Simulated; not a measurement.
**Geometry relaxation, with input and output: BH₃**

BH₃, SMILES B, computed with CCSDT(Q)/B/pc-1, RHF.

The geometry comes from this level: PBE0-D4/def2-TZVP.

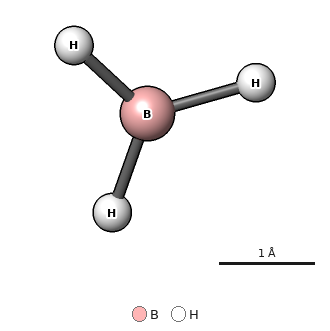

The starting structure (ball-and-stick view, seen at a tilt). Bond lengths as drawn: B–H 1.19 Å.

## Summary

- outcome: converged
- total energy: −26.496647 hartree
- SCF energy: −26.384286 hartree
- MP2 energy: −26.473895 hartree
- correlation energy: −0.112361 hartree
- basis functions: 29
- largest force: 0.007 eV/Å
- T1 diagnostic: 0.005
- SCF solution under orbital rotations: stable
- hardware: 1 thread of Arm Neoverse V1, 24 GiB of memory available, shared host
- wall time: 14 s
- peak memory: 0.2 GiB

## Input
```yaml
crystal:
  periodic: [false, false, false]
  atoms:
    - {symbol: B, position_ang: [0.013900, -0.015100, -0.005100]}
    - {symbol: H, position_ang: [0.982200, 0.381700, 0.568800]}
    - {symbol: H, position_ang: [-0.276200, -1.171800, 0.043000]}
    - {symbol: H, position_ang: [-0.664400, 0.744900, -0.626900]}
basis:
  gaussian:
    orbitals: pc-1.json
correlation:
  method: ccsdt_q_b
  frozen_orbitals: {B: 1, H: 0}
relax:
  max_displacement: 0.3
```

Run as:
```bash
dft run molecule.yaml --threads 1 --pin off --max-ram 2610MiB --events-out events.jsonl --progress --plain --runs-dir runs
```

## The program's output
```
The last accepted step is kept in runs//last_step.txt (removed where the run ends without a failure and the disk answers)
Functional definition: HF
  name "HF"
  exchange = exact_x
  correlation = 0
559 factors; integrals over basis functions are off by at most 4.0e-8 eV
mean field evaluation 1: about -717.5698 eV, gradient 9.5e0 eV
mean field evaluation 2: about -717.5694 eV, gradient 9.5e0 eV
mean field evaluation 4: about -717.9533 eV, gradient 1.4e-1 eV
mean field evaluation 8: about -717.9533 eV, gradient 1.1e-4 eV
mean field -717.95333381 eV, -26.3842983712 hartree, gradient 2.2e-6 eV, S^2 0.000000; 0 other end points of the search recorded, 0 dependent functions left out
1 core orbitals not correlated: weight in the atoms' cores, before any rotation towards them, 1.000 or more for the frozen orbitals, at most 0.000 for the correlated occupied ones
reference -717.95333381 eV, -26.3842983712 hartree; 3, 3 occupied and 25, 25 virtual orbitals, 559 factors
second order -2.43824689 eV of doubles, -0.00000000 eV of singles
cycle   1  -2.86876848 eV  change   -4.3e-1 eV  update   4.2e-2
cycle   2  -3.04978083 eV  change   -1.8e-1 eV  update   1.5e-2
cycle   3  -3.05566936 eV  change   -5.9e-3 eV  update   2.7e-3
cycle   4  -3.05662931 eV  change   -9.6e-4 eV  update   1.1e-3
cycle   5  -3.05639319 eV  change    2.4e-4 eV  update   3.4e-4
cycle   6  -3.05643833 eV  change   -4.5e-5 eV  update   9.2e-5
cycle   7  -3.05648614 eV  change   -4.8e-5 eV  update   2.6e-5
cycle   8  -3.05648221 eV  change    3.9e-6 eV  update   5.7e-6
cycle   9  -3.05648099 eV  change    1.2e-6 eV  update   1.1e-6
cycle  10  -3.05648110 eV  change   -1.1e-7 eV  update   2.8e-7
perturbative correction -0.00063041 eV, -0.0000231673 hartree
the calculation of the forces begins
mean field evaluation 16: about -717.9533 eV, gradient 2.2e-6 eV
relax step   1: F+E_penalty+E_count = -721.01044532 eV  Δ(F+E_penalty+E_count) = +0.000e0 eV  max|allowed force component| = 2.865e-2 eV/Å  Δτ_max = 0.0000 Å  (36 SCF iters, accepted)
these checks for a lower state are left out or cut short: starts, cluster_reference, orbital_swaps, neighbouring_geometries, increment
559 factors; integrals over basis functions are off by at most 4.0e-8 eV
mean field -717.95300006 eV, -26.3842861061 hartree, gradient 2.5e-6 eV, S^2 0.000000; 0 other end points of the search recorded, 0 dependent functions left out
1 core orbitals not correlated: weight in the atoms' cores, before any rotation towards them, 1.000 or more for the frozen orbitals, at most 0.000 for the correlated occupied ones
reference -717.95300006 eV, -26.3842861061 hartree; 3, 3 occupied and 25, 25 virtual orbitals, 559 factors
second order -2.43838330 eV of doubles, -0.00000000 eV of singles
cycle   1  -2.86895626 eV  change   -4.3e-1 eV  update   4.2e-2
cycle   2  -3.05013525 eV  change   -1.8e-1 eV  update   1.5e-2
cycle   3  -3.05604894 eV  change   -5.9e-3 eV  update   2.7e-3
cycle   4  -3.05701115 eV  change   -9.6e-4 eV  update   1.1e-3
cycle   5  -3.05677477 eV  change    2.4e-4 eV  update   3.4e-4
cycle   6  -3.05682032 eV  change   -4.6e-5 eV  update   9.2e-5
cycle   7  -3.05686811 eV  change   -4.8e-5 eV  update   2.6e-5
cycle   8  -3.05686413 eV  change    4.0e-6 eV  update   5.8e-6
cycle   9  -3.05686295 eV  change    1.2e-6 eV  update   1.1e-6
cycle  10  -3.05686306 eV  change   -1.1e-7 eV  update   2.9e-7
perturbative correction -0.00063106 eV, -0.0000231911 hartree
the calculation of the forces begins
relax step   2: F+E_penalty+E_count = -721.01049418 eV  Δ(F+E_penalty+E_count) = -4.886e-5 eV  max|allowed force component| = 6.491e-3 eV/Å  Δτ_max = 0.0009 Å  (21 SCF iters, accepted)
559 factors; integrals over basis functions are off by at most 4.0e-8 eV
mean field evaluation 32: about -717.9529 eV, gradient 1.4e-1 eV
mean field -717.95300006 eV, -26.3842861061 hartree, gradient 2.5e-6 eV, S^2 0.000000; 1 other end points of the search recorded, 0 dependent functions left out
1 core orbitals not correlated: weight in the atoms' cores, before any rotation towards them, 1.000 or more for the frozen orbitals, at most 0.000 for the correlated occupied ones
reference -717.95300006 eV, -26.3842861061 hartree; 3, 3 occupied and 25, 25 virtual orbitals, 559 factors
second order -2.43838330 eV of doubles, -0.00000000 eV of singles
cycle   1  -2.86895626 eV  change   -4.3e-1 eV  update   4.2e-2
cycle   2  -3.05013525 eV  change   -1.8e-1 eV  update   1.5e-2
cycle   3  -3.05604895 eV  change   -5.9e-3 eV  update   2.7e-3
cycle   4  -3.05701115 eV  change   -9.6e-4 eV  update   1.1e-3
cycle   5  -3.05677476 eV  change    2.4e-4 eV  update   3.4e-4
cycle   6  -3.05682031 eV  change   -4.6e-5 eV  update   9.2e-5
cycle   7  -3.05686811 eV  change   -4.8e-5 eV  update   2.6e-5
cycle   8  -3.05686414 eV  change    4.0e-6 eV  update   5.8e-6
cycle   9  -3.05686295 eV  change    1.2e-6 eV  update   1.1e-6
cycle  10  -3.05686309 eV  change   -1.4e-7 eV  update   2.8e-7
perturbative correction -0.00063106 eV, -0.0000231911 hartree
the calculation of the forces begins
Total energy: -721.01049421 eV, -26.4966469437 hartree
Atom 0 at     0.013741    -0.015035    -0.004858 Å, force     0.002282    -0.000747    -0.003022 eV/Å
Atom 1 at     0.982987     0.381943     0.569162 Å, force     0.004898     0.002498     0.004375 eV/Å
Atom 2 at    -0.276344    -1.172656     0.042962 Å, force    -0.002400    -0.006491     0.001322 eV/Å
Atom 3 at    -0.664884     0.745448    -0.627466 Å, force    -0.004780     0.004740    -0.002675 eV/Å
Dipole moment:    -0.000093     0.000029     0.000133 e Å
```

## Trajectory as extended XYZ (Å, eV, eV/Å), 2 frames, from step=1 to step=2
```
4
Properties=species:S:1:pos:R:3:forces:R:3 step=1 energy=-721.01045
B     0.0139   -0.0151   -0.0051    0.0000  -0.0002   0.0012
H     0.9822    0.3817    0.5688    0.0243   0.0095   0.0141
H    -0.2762   -1.1718    0.0430   -0.0069  -0.0286   0.0010
H    -0.6644    0.7449   -0.6269   -0.0174   0.0193  -0.0163
4
Properties=species:S:1:pos:R:3:forces:R:3 step=2 energy=-721.01049
B     0.0137   -0.0150   -0.0049    0.0023  -0.0007  -0.0030
H     0.9830    0.3819    0.5692    0.0049   0.0025   0.0044
H    -0.2763   -1.1727    0.0430   -0.0024  -0.0065   0.0013
H    -0.6649    0.7454   -0.6275   -0.0048   0.0047  -0.0027
```
